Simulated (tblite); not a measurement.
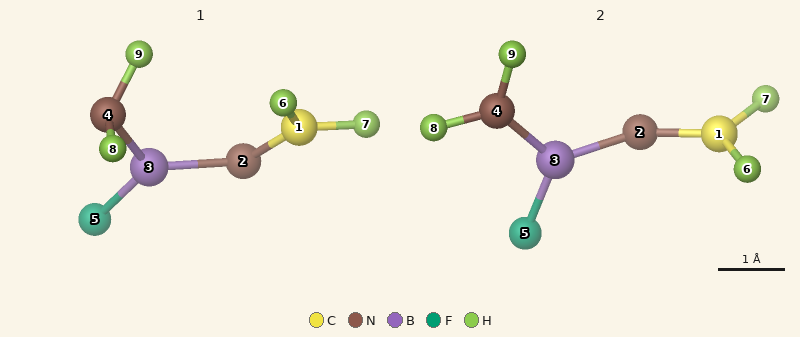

Two geometries of CH₄BFN₂, drawn at one scale. One is the start of a relaxation, the other its converged end. Style: ball-and-stick. Shown from a free direction.

Method: GFN2-xTB geometry optimisation, gas phase (tblite). 

Which of the two is the end point?

Structure 2 is the relaxed one. Over 73 geometry steps the energy falls by 35.1 kcal/mol. The largest move after the best rigid fit is that of H8, 1.50 Å. By element the largest moves are H 1.50 Å, F 0.81 Å, N 0.59 Å, C 0.36 Å, B 0.35 Å. Among the contacts that change: B3–F5 1.464 → 1.347 Å, B3–N4 1.511 → 1.399 Å, N2–B3 1.491 → 1.400 Å, N4–H9 1.043 → 1.002 Å. Among the angles between lasting bonds that change: C1–N2–B3 120.7° → 148.2°, B3–N4–H9 107.5° → 124.1°, B3–N4–H8 110.1° → 121.5°. Groups turn about N2–B3 by about 80°. The run took 0.17 s on 1 thread of Arm Neoverse V2, on a shared host.
